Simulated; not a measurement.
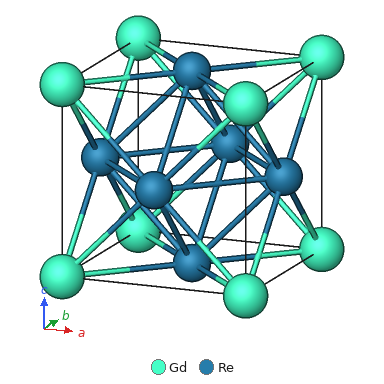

System: GdRe₃, space group Pm-3m (No. 221) (cell built by us, not taken from a database). The picture shows the cell.

The given structure:
```yaml
crystal:
  lattice:
    - [4.13372, 0.00000, 0.00000]
    - [0.00000, 4.13372, 0.00000]
    - [0.00000, 0.00000, 4.13372]
  atoms:
    - { symbol: Gd, position: [0.00000, 0.00000, 0.00000] }
    - { symbol: Re, position: [0.00000, 0.50000, 0.50000] }
    - { symbol: Re, position: [0.50000, 0.50000, 0.00000] }
    - { symbol: Re, position: [0.50000, 0.00000, 0.50000] }
```

One of the inputs:
```
crystal:
  lattice:
    - [4.133720134, 0.0, 0.0]
    - [0.0, 4.133720134, 4.133720134]
    - [0.0, 0.0, 8.267440268]
  atoms:
    - { symbol: Gd, position: [0.0, 0.0, 0.0], spin: 7.0 }
    - { symbol: Re, position: [0.0, 0.5, 0.0] }
    - { symbol: Re, position: [0.5, 0.5, 0.75] }
    - { symbol: Re, position: [0.5, 0.0, 0.25] }
    - { symbol: Gd, position: [0.0, 0.0, 0.5], spin: -7.0 }
    - { symbol: Re, position: [0.0, 0.5, 0.5] }
    - { symbol: Re, position: [0.5, 0.5, 0.25] }
    - { symbol: Re, position: [0.5, 0.0, 0.75] }
basis:
  ecutwfc: 420
  ecutrho_ratio: 4
kpoints:
  mp_grid: { grid: [8, 8, 4] }
hamiltonian:
  xc: pbe
  hubbard: { sites: [{ species: Gd, l: f, u_eff: 6.0 }] }
scf:
  occupations: { method: gaussian, width: 0.05 }
  lower_state_search: "off"
output:
  forces: true
  stress: true
  eigenvalues: true
  populations: true
  hubbard: { sites: [{ species: Gd, l: f }] }
magnetization:
  spin_polarized: true
checkpoint:
  read: start.run
  write: ck
  compress: false
  write_wavefunctions: false
  write_every: 100000
```

Command:
```bash
dft run input.yaml --threads 2 --pin off --max-ram 2662MiB --backend cpu --events-out ev --progress --plain --runs-dir out
```

Method: plane-wave density functional theory, PAW datasets, Gaussian smearing 0.05 eV: magnetic starts at the geometry given; energies counted from the first row's state on a like mesh; signs (u up, d down) over the magnetic atoms in order; propagation vectors in reciprocal vectors of the given cell. Level: PBE+U, collinear spin. Hubbard U_eff: Gd 6 eV.

PAW set soft_2; wave cutoff 420 eV; k mesh of first row 8×8×8.

Key: 1 = ferromagnetic (signs u); 2 = no spin polarisation; 3 = antiferromagnetic, doubled cell, propagation vector 0, 0, 1/2 (signs ud); 4 = antiferromagnetic, doubled cell, propagation vector 0, 1/2, 1/2 (signs ud); 5 = antiferromagnetic, doubled cell, propagation vector 1/2, 1/2, 1/2 (signs ud); 6 = small parallel starting moments (signs u).

Predict the energy relative to the first start of each magnetic start.

Among these starts the lowest are no. 4 and no. 3, which are equal within what the calculation resolves; the next, no. 5, is 4 meV/atom higher. In rising order: no. 4 (−4), no. 3 (−3), no. 5 (0), no. 1 (0), no. 6 (0), no. 2 (2581), in meV/atom. The largest moment, in μB, is 7.027 for no. 1, 0.000 for no. 2, 7.055 for no. 3, 7.056 for no. 4, 7.024 for no. 5 and 7.027 for no. 6. The pressure, in GPa, is 0.00 for no. 1, −5.50 for no. 2, −0.07 for no. 3, −0.05 for no. 4, 0.00 for no. 5 and 0.00 for no. 6.

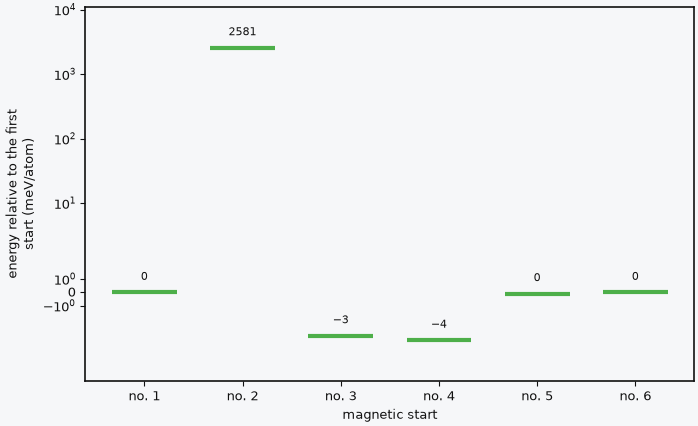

The energy axis is linear near zero and logarithmic beyond.

Cost: 6 of the runs behind this (PBE+U single point; inputs of 4 to 8 atoms) needed 8.9 to 74 s of wall time each (median 18 s), on 2 threads of Arm Neoverse V1. The hosts were shared with other jobs. The program was a development build.
